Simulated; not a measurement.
# Mo: single-point calculation

The run: single-point calculation of Mo (Fd-3m, 2 atoms in the cell). Method and program: DFT, PBEsol, all-electron LAPW.

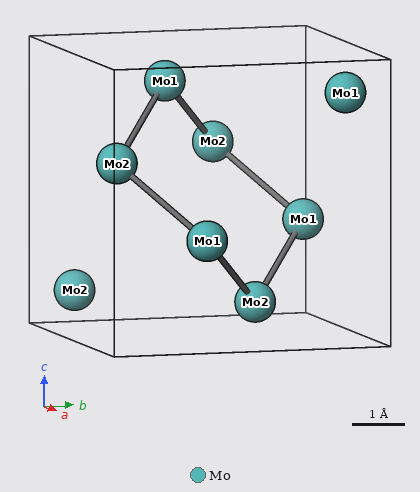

*The structure (ball-and-stick view of the cell 4 times as large as that of the calculation, set on its symmetry axes, seen slightly off an axis; atoms are numbered from 1 in the order of the input). An atom can appear more than once, as a periodic image.*

### Input file
```yaml
crystal:
  lattice:
    - [0.0, 2.805818095, 2.805818095]
    - [2.805818095, 0.0, 2.805818095]
    - [2.805818095, 2.805818095, 0.0]
  atoms:
    - { symbol: Mo, position: [-0.125, -0.125, -0.125] }
    - { symbol: Mo, position: [0.125, 0.125, 0.125] }
kpoints:
  mp_grid: { grid: [12, 12, 12] }
  band_path:
    path:
      - [0.0, 0.0, 0.0]
      - [0.5, 0.0, 0.5]
      - [0.625, 0.25, 0.625]
      - [0.375, 0.375, 0.75]
      - [0.0, 0.0, 0.0]
      - [0.5, 0.5, 0.5]
      - [0.5, 0.25, 0.75]
      - [0.5, 0.0, 0.5]
    npoints: 14
scf:
  max_iter: 80
hamiltonian:
  xc: pbesol
  pseudopotentials: { kind: all_electron, lapw: { basis_error: 0.001 } }
output:
  forces: true
  stress: true
  eigenvalues: true
  populations: true
```

Machine: 1 thread of Arm Neoverse V1, 24 GiB of memory available, shared host.

Launch command:
```bash
dft run input.yaml --threads 1 --pin off --max-ram 2048MiB --backend cpu --events-out ev --progress --plain --runs-dir out
```

### Output
```
Error: YAML parse error: `scf.occupations.method` is required: fixed only where the cell keeps a band gap throughout the run, explicit beside scf.occupations.values (under evaluate: without them), else a smearing such as fermi_dirac (scf.occupations.width is optional; its entry in the input reference gives the default)
```

### Outcome

| quantity | value |
| --- | --- |
| outcome | refused by the program |
| space group (tolerance 0.01 Å) | Fd-3m (227) |

### What went wrong

The input was spoiled on purpose: no occupation method (`scf.occupations`). The program refused the input: “YAML parse error: `scf.occupations.method` is required: fixed only where the cell keeps a band gap throughout the run, explicit beside scf.occupations.values (under evaluate: without them), else a smearing such as fermi_dirac (scf.occupations.width is optional; its entry in the input reference gives the default)”

Cost: the run behind this (2 atoms in its input) lasted 0.02 s of wall time on one thread of Arm Neoverse V1. The machine was shared, and the program was a development build.
